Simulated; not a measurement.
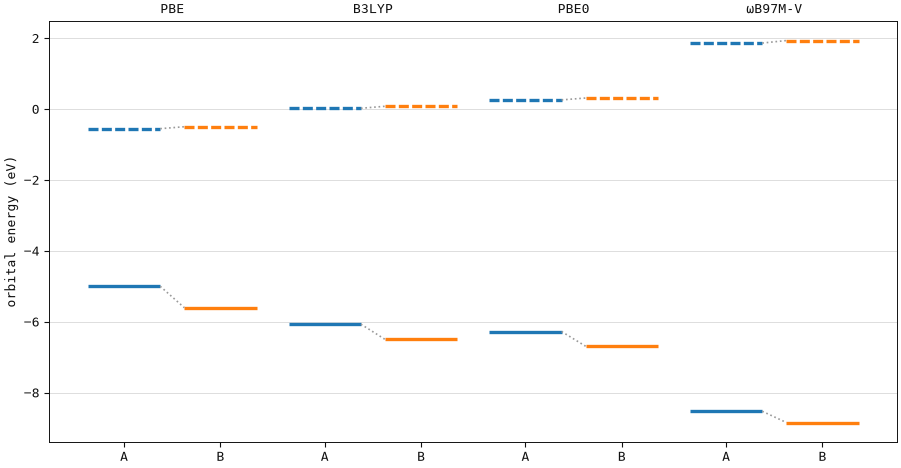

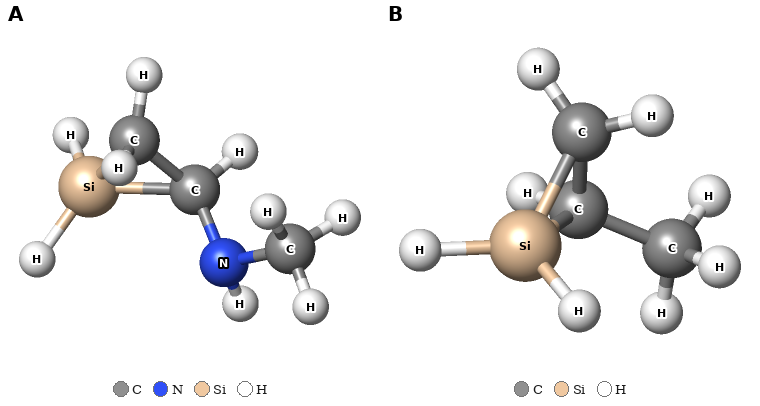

One change: A, C₃H₉NSi (SMILES CN[C@@H]1C[SiH2]1), becomes B, C₃H₈Si (SMILES C[C@@H]1C[SiH2]1). CH₄N (bound through N) on C is replaced by CH₃. HOMO (solid) and LUMO (dashed) computed in def2-TZVPP at PBE0-D4/def2-TZVP geometries, both minima by their frequencies, gas phase. Empty levels above zero depend strongly on the basis.

### What does the change do to HOMO and LUMO?

PBE: the HOMO falls by 0.60 eV, the LUMO rises by 0.05 eV, and the separation goes from 4.45 to 5.10 eV. B3LYP: the HOMO falls by 0.43 eV, the LUMO rises by 0.06 eV, and the separation goes from 6.09 to 6.58 eV. PBE0: the HOMO falls by 0.42 eV, the LUMO rises by 0.05 eV, and the separation goes from 6.53 to 7.00 eV. ωB97M-V: the HOMO falls by 0.32 eV, the LUMO rises by 0.07 eV, and the separation goes from 10.39 to 10.78 eV.

### Do the functionals agree on the effect?

They agree on the direction for both levels; the HOMO shift lies between −0.60 and −0.32 eV and the LUMO shift between 0.05 and 0.07 eV, while the separations themselves differ by up to 5.9 eV between functionals.

Note: one conformer of each flexible molecule.
